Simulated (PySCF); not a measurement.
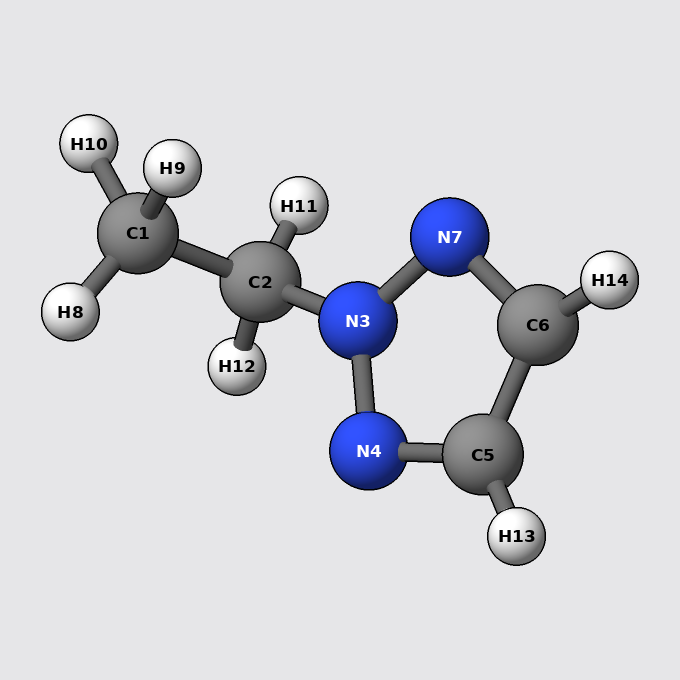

Geometry: a distorted geometry made from a computed GFN2-xTB structure, not a minimum. Properties computed with GIAO PBE0/pcSseg-1 NMR shielding, non-relativistic, gas phase (PySCF 2.14.0). Principal shieldings σ11 ≤ σ22 ≤ σ33, span Ω = σ33 − σ11, skew κ = 3(σiso − σ22)/Ω.

Which C atom has the most anisotropic shielding?

Answer. C5, with a span of 196 ppm.

Give the shielding tensors of the C atoms.

| atom | σ11 | σ22 | σ33 | σiso | Ω | κ |
| --- | --- | --- | --- | --- | --- | --- |
| C1 | 126.7 | 143.7 | 173.4 | 147.9 | 46.7 | 0.27 |
| C2 | 117.7 | 128.6 | 172.8 | 139.7 | 55.1 | 0.60 |
| C5 | −56.7 | 41.0 | 139.0 | 41.1 | 195.7 | 0.00 |
| C6 | −49.1 | 35.5 | 121.4 | 35.9 | 170.4 | 0.01 |

Shieldings and span in ppm.

Timing: the PBE0/pcSseg-1 NMR shielding run behind this (14 atoms in its input) took 52 s on one thread (processor not recorded).
